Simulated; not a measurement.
**C$_{2}$H$_{8}$AlNS: density, localisation and related maps**

```xyz
13

C    -0.9395    0.7314   -1.0211
C     1.5232   -0.0761    1.2313
Al   -0.0595   -0.5305    0.1813
N     1.9470   -0.6568   -0.1064
S    -0.9418   -2.5512    0.4690
H    -1.8564    1.1393   -0.5647
H    -0.2930    1.5864   -1.2787
H    -1.2404    0.2441   -1.9631
H    -0.4304   -2.7062    1.7095
H     1.9400   -0.6439    2.0729
H     1.8409    0.9723    1.3026
H     2.5507   -0.0594   -0.6678
H     2.3784   -1.5757   -0.0299
```

Geometry: PBE0-D3(BJ)/def2-SVP.

All numbers below come from isolated molecule in a Gaussian basis; Kohn-Sham density functional theory, functional PBE0.

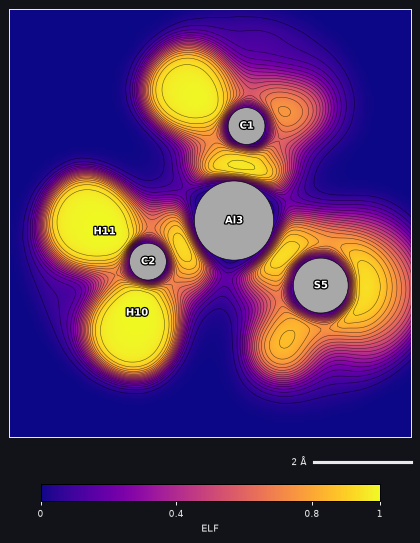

Figure 1. ELF on the plane of atoms C1, Al3 and C2. Grey discs cover the atomic cores.

> Describe what can be read from this map.

- The section cuts through C, Al, S and H sites.
- C–Al (1.95 Å): the ELF peaks at about 0.95 between the atoms; a polar covalent bond.
- Al–S (2.22 Å): the ELF peaks at about 0.95 in the valence shell of S, 1.0 Å from its nucleus, and is about 0.90 at the midpoint.
- C–H (1.10 Å): the ELF climbs to about 1 towards the hydrogen, as it does in any bond to H; an ordinary covalent bond to hydrogen.
- The ELF also peaks beside S5, away from the bonds: lone-pair regions.

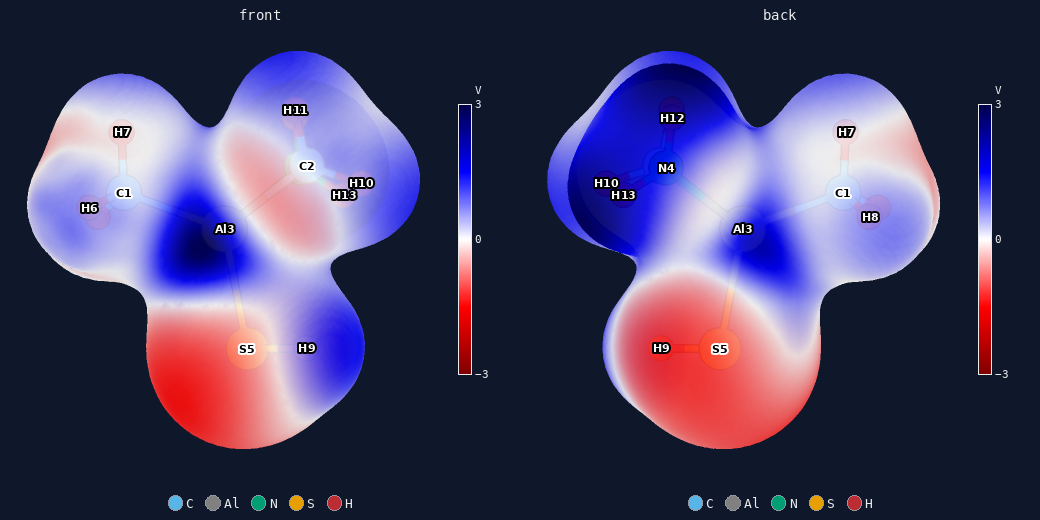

Figure 2. The molecular electrostatic potential painted on the density surface at 0.004 e/bohr³, seen from the front and from behind; the colour scale runs from red (negative) to blue (positive).

> Describe the electrostatic potential map.

The most negative region (about −1.4 V) lies over S5, the most positive (about +2.9 V) over Al3, H12 and H13.

> What dipole moment does the calculation give?

Its dipole moment is 4.05 D.

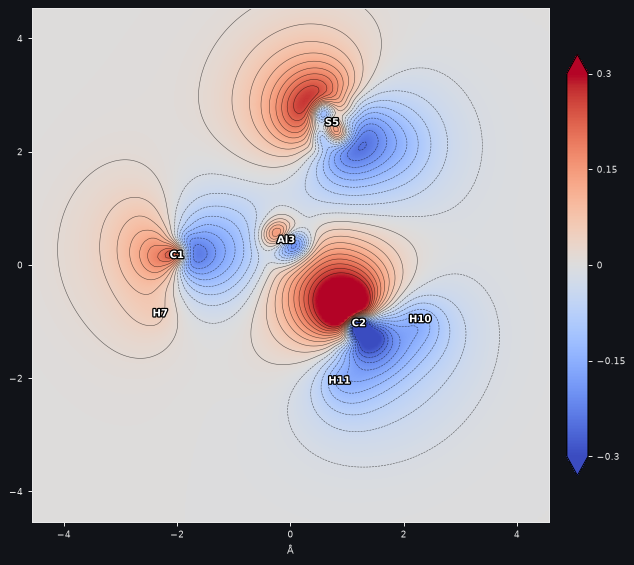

Figure 3. The HOMO−1 on the plane of atoms C2, Al3 and S5 (values in Å⁻³ᐟ²; the overall sign is arbitrary).

> Where does this orbital lie, and at what energy?

Its weight (Hirshfeld) is mainly on S5 (about 45 %), C2 (about 20 %) and Al3 (about 15 %). Its energy is −7.09 eV.

Time and hardware: the run behind this (13 atoms in its input) took 4.2 s (wall time) on 2 threads of Intel Xeon 6975P-C (Granite Rapids). The command was `dft run input.yaml --threads 2 --pin off --max-ram 5220MiB --events-out events.jsonl --progress --plain --runs-dir runs`. The host was shared, and the program was a development build.
